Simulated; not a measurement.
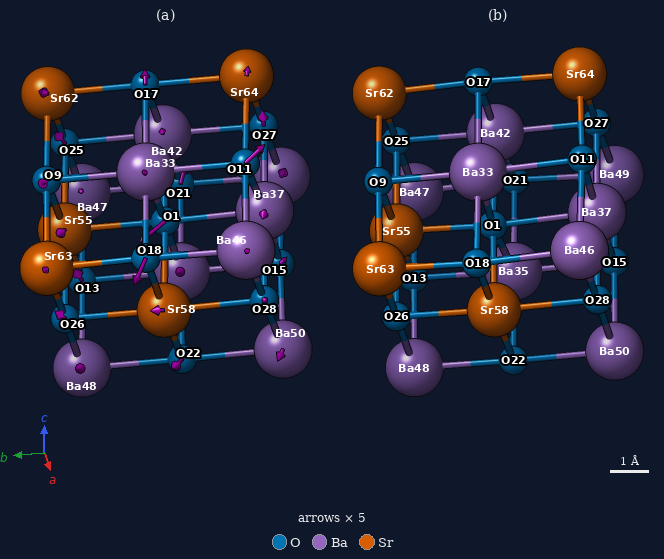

The structure of solid O$_{32}$Ba$_{18}$Sr$_{14}$ (a generated structure, set up in P1) before (left) and after (right) a relaxation, at one scale. The purple arrows give the displacements (the part carried along by the change of the cell is left out), 5 times their true length.

Style: ball-and-stick. Shown: the atoms within 5.0 Å of the atom that moves most (axes of the cell of the calculation), from a free direction.

Computed with an electronic-structure code, DFT, PBEsol, PAW, plane waves. (plane-wave cutoff 420 eV; k-point mesh 1 × 1 × 1; mesh shifted by (0.5, 0.5, 0.5); no spin polarisation; cell relaxed at fixed shape; force threshold 0.03 eV/Å; at most 80 steps)

Describe what moved and what it gained.

The largest move relative to the cell is that of O1, 0.19 Å along [−1 3 −3]. By element the largest moves are O 0.19 Å, Sr 0.10 Å, Ba 0.08 Å. Cell: a = b = c 10.657 → 10.627 Å (−0.3 %). Volume −0.8 %. Near-neighbour distances that change, for instance: O25–Sr62 2.691 → 2.536 Å, O9–Sr55 2.680 → 2.529 Å, O1–Ba42 2.664 → 2.812 Å, O18–Sr58 2.703 → 2.561 Å. Bond angles that change, for instance: Ba37–O1–Ba42 90.4° → 86.2°, Ba33–O1–Ba35 178.1° → 174.1°, Ba35–O1–Sr55 89.2° → 92.7°. The space group stays P1 (No. 1). After 4 geometry steps the energy has fallen by 23.5 meV per atom. Largest force component: 0.76 eV/Å at the start, 0.0077 eV/Å at the end. The pressure goes from −0.16 to −0.02 GPa.

The run behind this (64 atoms in its input) took 38 s of wall time on 7 threads of Arm Neoverse V2. The host was shared, and the program was a development build.
